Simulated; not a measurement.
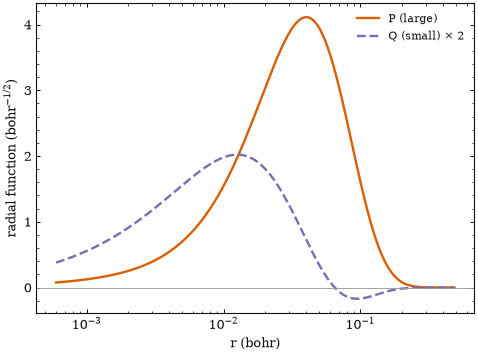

The polonium ion Po⁷⁶⁺; electrons: [He] 2s2 2p4 (2p1/2: 2, 2p3/2: 2). All numbers are computed, not measured: Dirac Kohn-Sham, LDA (Slater exchange, Perdew-Wang correlation), spin-unpolarised, spherical densities, point nucleus (the in-house radial solver).

```
Z 84
configuration [He] 2s2 2p4 3s0 3p0
relativity Dirac
functional lda,pw
spin unpolarised
j_filling energy
nucleus point
c 137.035999084
```

The plot shows the large and small radial components of one occupied spinor.

Which spinor (n, l, j) is it?

It is 2p1/2. The spinor has κ = 1: the large component has l = 1 and 0 radial nodes, the small one has l = 0. The small component carries 2.5 % of the norm; ⟨r⟩ = 0.0515 bohr and the eigenvalue is −23.89 keV. The nodes of P give n − l − 1 and its extent picks the shell; Q has as many nodes as P for κ < 0 and one more for κ > 0.

Timing: the run behind this took 0.04 s of wall time on one thread (processor not recorded).
